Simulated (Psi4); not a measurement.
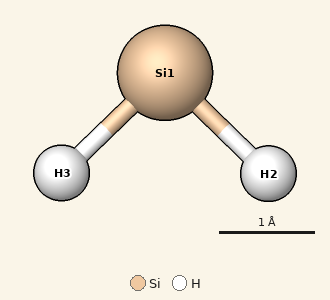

The structure (ball-and-stick view, seen at a tilt; atoms are numbered from 1 in the order of the input).

SiH$_{2}$: polarizability calculation

- system: SiH$_{2}$
- method: B3LYP/cc-pVQZ, RKS (Psi4 1.11)

The geometry comes from this level: PBE0-D4/def2-TZVP.

Output:
```
Psi4 1.11 release

   => Loading Basis Set <=

    Name: CC-PVQZ
    Role: ORBITAL
    Keyword: BASIS

         ---------------------------------------------------------
                                   SCF
                              RKS Reference
                        1 Threads,   1525 MiB Core
         ---------------------------------------------------------

  ==> Geometry <==

    Molecular point group: c1
    Full point group: Cs

    Geometry (in Angstrom), charge = 0, multiplicity = 1:

       Center              X                  Y                   Z               Mass
    ------------   -----------------  -----------------  -----------------  -----------------
         SI          -0.053788723294     0.047473989026    -0.000000000000    27.976926534650
         H            1.467596978103     0.158022655166     0.000000000000     1.007825032230
         H            0.025562163477    -1.475886630383    -0.000000000000     1.007825032230

  Running in c1 symmetry.

  Rotational constants: A =      7.86762  B =      7.04414  C =      3.71657 [cm^-1]
  Rotational constants: A = 235865.19038  B = 211177.93898  C = 111419.95372 [MHz]
  Nuclear repulsion =    9.956246036569164

  Charge       = 0
  Multiplicity = 1
  Electrons    = 16
  Nalpha       = 8
  Nbeta        = 8

  ==> Algorithm <==

  SCF Algorithm Type is PK.
  DIIS enabled.
  MOM disabled.
  Fractional occupation disabled.
  Guess Type is SAD.
  Energy threshold   = 1.00e-06
  Density threshold  = 1.00e-06
  Integral threshold = 1.00e-12

  ==> Primary Basis <==

  Basis Set: CC-PVQZ
    Blend: CC-PVQZ
    Number of shells: 37
    Number of basis functions: 119
    Number of Cartesian functions: 144
    Spherical Harmonics?: true
    Max angular momentum: 4

  ==> DFT Potential <==

   => LibXC <=

    Version 7.1.2

   => Composite Functional: B3LYP <=

    B3LYP Hyb-GGA Exchange-Correlation Functional

    Deriv               =              1
    GGA                 =           TRUE
    Meta                =          FALSE

    Exchange Hybrid     =           TRUE
    MP2 Hybrid          =          FALSE

   => Exchange Functionals <=

    0.0800   Slater exchange
    0.7200         Becke 88

   => Exact (HF) Exchange <=

    0.2000               HF

   => Correlation Functionals <=

    0.1900   Vosko, Wilk & Nusair (VWN5_RPA)
    0.8100   Lee, Yang & Parr

   => LibXC Density Thresholds  <==

    XC_HYB_GGA_XC_B3LYP:  1.00E-15

   => Molecular Quadrature <=

    Radial Scheme          =       TREUTLER
    Pruning Scheme         =           NONE
    Nuclear Scheme         =       TREUTLER

    Blocking Scheme        =         OCTREE
    BS radius alpha        =              1
    Pruning alpha          =              1
    Radial Points          =             99
    Spherical Points       =            590
    Total Points           =         169086
    Total Blocks           =           1313
    Max Points             =            255
    Max Functions          =            119
    Weights Tolerance      =       1.00E-15

  ==> Integral Setup <==

  Using in-core PK algorithm.
   Calculation information:
      Number of atoms:                   3
      Number of AO shells:              37
      Number of primitives:             91
      Number of atomic orbitals:       144
      Number of basis functions:       119

      Integral cutoff                 1.00e-12
      Number of threads:                 1

  Performing in-core PK
  Using 50986740 doubles for integral storage.
  We computed 247128 shell quartets total.
  Whereas there are 247456 unique shell quartets.

  ==> DiskJK: Disk-Based J/K Matrices <==

    J tasked:                  Yes
    K tasked:                  Yes
    wK tasked:                  No
    Memory [MiB]:             1029
    Schwarz Cutoff:          1E-12

  Cached 20.0% of DFT collocation blocks in 0.106 [GiB].

  Minimum eigenvalue in the overlap matrix is 1.7959300494E-04.
  Reciprocal condition number of the overlap matrix is 3.1935714121E-05.
    Using symmetric orthogonalization.

  ==> Pre-Iterations <==

  SCF Guess: Superposition of Atomic Densities via on-the-fly atomic UHF (no occupation information).

   -------------------------
    Irrep   Nso     Nmo
   -------------------------
     A        119     119
   -------------------------
    Total     119     119
   -------------------------

  ==> Iterations <==

                        Total Energy        Delta E     RMS |[F,P]|

   @RKS iter SAD:  -290.26097463468642   -2.90261e+02   0.00000e+00
   @RKS iter   1:  -290.61800378262024   -3.57029e-01   1.85661e-03 ADIIS/DIIS
   @RKS iter   2:  -290.64158354688135   -2.35798e-02   9.41932e-04 ADIIS/DIIS
   @RKS iter   3:  -290.64851569719013   -6.93215e-03   5.80212e-05 DIIS
   @RKS iter   4:  -290.64854197265680   -2.62755e-05   1.34273e-05 DIIS
   @RKS iter   5:  -290.64854409792389   -2.12527e-06   2.71081e-06 DIIS
   @RKS iter   6:  -290.64854419048743   -9.25635e-08   1.46865e-07 DIIS
  Energy and wave function converged.

  ==> Post-Iterations <==

   Electrons on quadrature grid:
      Ntotal   =   16.0000000101 ; deviation = 1.007e-08

    Orbital Energies [Eh]
    ---------------------

    Doubly Occupied:

       1A    -66.172737     2A     -5.306134     3A     -3.671504
       4A     -3.662693     5A     -3.660047     6A     -0.509916
       7A     -0.330517     8A     -0.246921

    Virtual:

       9A     -0.122208    10A      0.018567    11A      0.047755
      12A      0.095561    13A      0.113905    14A      0.132351
      15A      0.132685    16A      0.146191    17A      0.148662
      18A      0.151531    19A      0.228188    20A      0.272624
      21A      0.352039    22A      0.384469    23A      0.541575
      24A      0.569393    25A      0.573318    26A      0.575467
      27A      0.616112    28A      0.617892    29A      0.632939
      30A      0.645252    31A      0.645742    32A      0.649313
      33A      0.728995    34A      0.729527    35A      0.789174
      36A      0.817550    37A      0.841814    38A      0.901653
      39A      0.907679    40A      0.928491    41A      1.001062
      42A      1.015555    43A      1.150428    44A      1.198110
      45A      1.547161    46A      1.590386    47A      1.772458
      48A      1.776172    49A      1.816179    50A      1.826274
      51A      1.827184    52A      1.863345    53A      1.893873
      54A      1.939178    55A      1.944051    56A      1.959141
      57A      1.968528    58A      2.014555    59A      2.023968
      60A      2.079900    61A      2.084088    62A      2.140630
      63A      2.167458    64A      2.176842    65A      2.194172
      66A      2.278448    67A      2.349536    68A      2.359222
      69A      2.383344    70A      2.465855    71A      2.485849
      72A      2.535466    73A      2.578084    74A      2.595742
      75A      2.651941    76A      2.873174    77A      2.900719
      78A      3.074540    79A      3.233290    80A      3.236159
      81A      3.257027    82A      3.360991    83A      3.387008
      84A      4.849756    85A      5.791053    86A      5.807517
      87A      5.808352    88A      5.850351    89A      5.918346
      90A      6.000172    91A      6.087202    92A      6.187450
      93A      6.238866    94A      6.258232    95A      6.355452
      96A      6.361778    97A      6.367416    98A      6.402679
      99A      6.714372   100A      6.858696   101A      7.314518
     102A      7.442956   103A      7.746024   104A      7.747529
     105A      7.752613   106A      7.811439   107A      7.874944
     108A      7.942337   109A      8.054372   110A      8.067539
     111A      8.088652   112A      8.502954   113A      8.511341
     114A      8.556250   115A      8.707556   116A      8.835511
     117A      8.838706   118A      9.641213   119A     11.419101

    Final Occupation by Irrep:
              A
    DOCC [     8 ]
    NA   [     8 ]
    NB   [     8 ]

  @RKS Final Energy:  -290.64854419048743

   => Energetics <=

    Nuclear Repulsion Energy =              9.9562460365691638
    One-Electron Energy =                -421.6917742965431444
    Two-Electron Energy =                 138.4731685342277672
    DFT Exchange-Correlation Energy =     -17.3861844647412056
    Empirical Dispersion Energy =           0.0000000000000000
    VV10 Nonlocal Energy =                  0.0000000000000000
    Total Energy =                       -290.6485441904874278

Computation Completed

Properties will be evaluated at   0.000000,   0.000000,   0.000000 [a0]

Properties computed using the B3LYP density matrix

 Multipole Moments:

 ------------------------------------------------------------------------------------
     Multipole            Electronic (a.u.)      Nuclear  (a.u.)        Total (a.u.)
 ------------------------------------------------------------------------------------

 L = 1.  Multiply by 2.5417464519 to convert [e a0] to [Debye]
 Dipole X            :         -1.3768077            1.3986185            0.0218108
 Dipole Y            :          1.2151996           -1.2344223           -0.0192227
 Dipole Z            :          0.0000000            0.0000000            0.0000000
 Magnitude           :                                                    0.0290727

 ------------------------------------------------------------------------------------

         ---------------------------------------------------------
                       CPSCF Linear Response Solver
         ---------------------------------------------------------

   ==> Requested Responses <==

    Dipole polarizabilities

   ==> Coupled-Perturbed RKS Solver <==

    Maxiter             =         100
    Convergence         =   1.000E-06
    Number of equations =           3
   -----------------------------------------------------
     Iter   Residual RMS      Max RMS  Remain  Time [s]
   -----------------------------------------------------
    Guess      2.689e+00    2.980e+00       3         3
        1      7.621e-01    7.906e-01       3         7
        2      1.206e-01    1.467e-01       3        11
        3      2.468e-02    3.064e-02       3        15
        4      4.348e-03    5.844e-03       3        18
        5      6.398e-04    9.088e-04       3        21
        6      1.323e-04    1.989e-04       3        24
        7      1.216e-05    1.819e-05       2        26
        8      1.033e-06    1.351e-06       2        30
        9      2.401e-07    1.304e-07       0        34
   -----------------------------------------------------

    Solver has converged.

   ==> Response Properties <==

    => Dipole polarizabilities <=

              X          Y          Z
    ----- ---------- ---------- ----------
      X     36.64844   -0.07778    0.00000
      Y     -0.07778   36.62978   -0.00000
      Z      0.00000   -0.00000   28.64188

	total time  =         48 seconds =       0.80 minutes

  Variable Map:
  ----------------------------------------------------------------------------
  "CURRENT ENERGY"              =>    -290.648544190487
  "CURRENT REFERENCE ENERGY"    =>    -290.648544190487
  "DD SOLVATION ENERGY"         =>       0.000000000000
  "DFT FUNCTIONAL TOTAL ENERGY" =>    -290.648544190487
  "DFT TOTAL ENERGY"            =>    -290.648544190487
  "DFT VV10 ENERGY"             =>       0.000000000000
  "DFT XC ENERGY"               =>     -17.386184464741
  "DIPOLE POLARIZABILITY XX"    =>      36.648442737919
  "DIPOLE POLARIZABILITY XY"    =>      -0.077781866139
  "DIPOLE POLARIZABILITY XZ"    =>       0.000000000000
  "DIPOLE POLARIZABILITY YX"    =>      -0.077781934730
  "DIPOLE POLARIZABILITY YY"    =>      36.629779803458
  "DIPOLE POLARIZABILITY YZ"    =>      -0.000000000000
  "DIPOLE POLARIZABILITY ZX"    =>       0.000000000000
  "DIPOLE POLARIZABILITY ZY"    =>      -0.000000000000
  "DIPOLE POLARIZABILITY ZZ"    =>      28.641875982448
  "GRID ELECTRONS ALPHA"        =>       8.000000005033
  "GRID ELECTRONS BETA"         =>       8.000000005033
  "GRID ELECTRONS TOTAL"        =>      16.000000010067
  "NUCLEAR REPULSION ENERGY"    =>       9.956246036569
  "ONE-ELECTRON ENERGY"         =>    -421.691774296543
  "PCM POLARIZATION ENERGY"     =>       0.000000000000
  "PE ENERGY"                   =>       0.000000000000
  "SCF ITERATION ENERGY"        =>    -290.648544190487
  "SCF ITERATIONS"              =>       6.000000000000
  "SCF TOTAL ENERGY"            =>    -290.648544190487
  "TWO-ELECTRON ENERGY"         =>     138.473168534228
  "XC GRID RADIAL POINTS"       =>      99.000000000000
  "XC GRID SPHERICAL POINTS"    =>     590.000000000000
  "XC GRID TOTAL POINTS"        =>  169086.000000000000

  Array Variable Map:
  ----------------------------------------------------------------------------
  "B3LYP DIPOLE"                =>       0.021810781466 ... 0.000000000000 1 by 3
  "SCF DIPOLE"                  =>       0.021810781466 ... 0.000000000000 1 by 3
  "SCF TOTAL ENERGIES"          =>    -290.260974634686 ... -290.648544190487 1 by 7

    Psi4 run time: 0:00:48.21
```

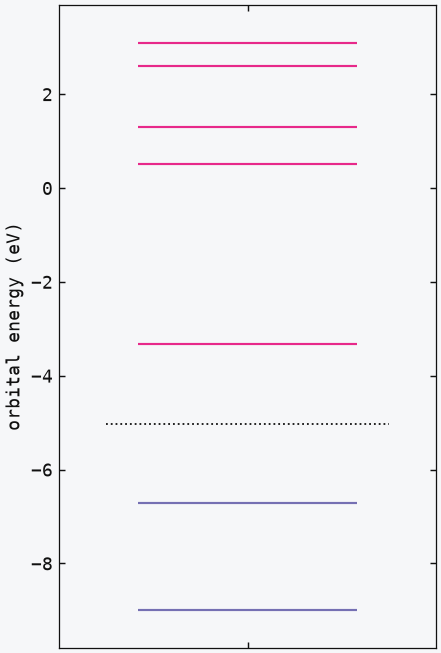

Orbital energies near the frontier; the dotted line parts filled from empty levels, and levels within 0.02 eV of each other stand side by side. Highest filled −6.72 eV, lowest empty −3.33 eV, 3.39 eV apart.

This output came from the following input.

The input (h2si.dat):
```
memory 1600 mb

molecule system {
  0 1
  Si    -0.491200     0.468600    -0.213600
  H      0.840300     0.578600     0.522500
  H     -0.349100    -1.047200    -0.308900
  symmetry c1
}

set {
  puream               true
  scf_type             pk
  dft_radial_points    99
  dft_spherical_points 590
}

e, wfn = properties('b3lyp/cc-pVQZ', properties=['dipole_polarizabilities'], return_wfn=True)
print_variables()
```

Launch command:
```bash
psi4 -n 1 h2si.dat h2si.out
```

Results in brief:

| quantity | value |
| --- | --- |
| outcome | converged |
| total energy | −290.648544 hartree |
| basis functions | 119 |
| HOMO | −6.72 eV |
| LUMO | −3.33 eV |
| dipole moment | 0.07 D |
| hardware | 1 thread of Intel Xeon (Sapphire Rapids), 16 GiB of memory available, shared host |
| wall time | 51 s |
| peak memory | 0.92 GiB |
